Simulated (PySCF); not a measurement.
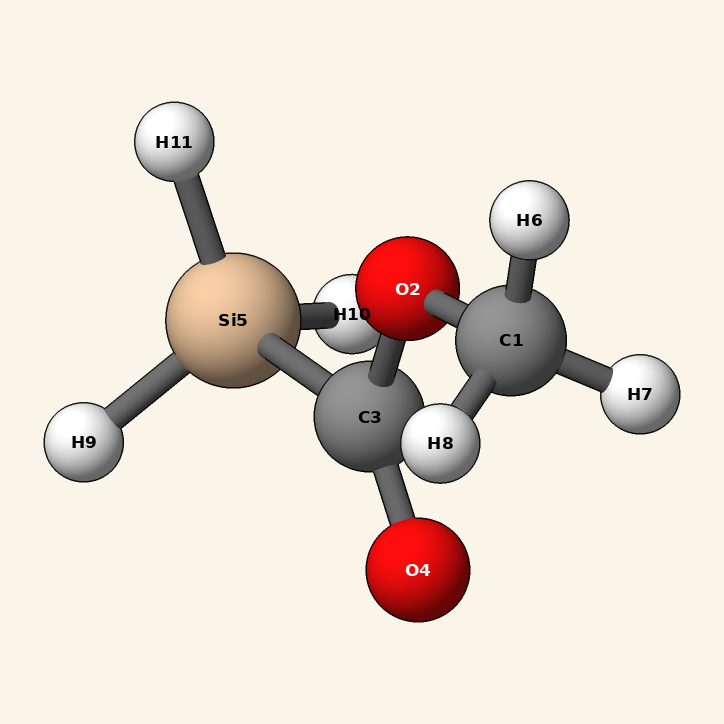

The questions are on isotropic NMR shieldings of the O atoms. Geometry: an end point of a reaction path computed with GFN2-xTB. Method: GIAO PBE0/pcSseg-1 NMR shielding, non-relativistic, gas phase (PySCF 2.14.0).

Give the isotropic NMR shieldings of the O atoms atom by atom.

```tsv
atom	σ (ppm)
O2	104.6
O4	−189.3
```

The PBE0/pcSseg-1 NMR shielding run behind this (11 atoms in its input) took 5.8 s of wall time on one thread of Arm Neoverse V2, with a peak memory of 0.57 GiB. The host was shared with other jobs.
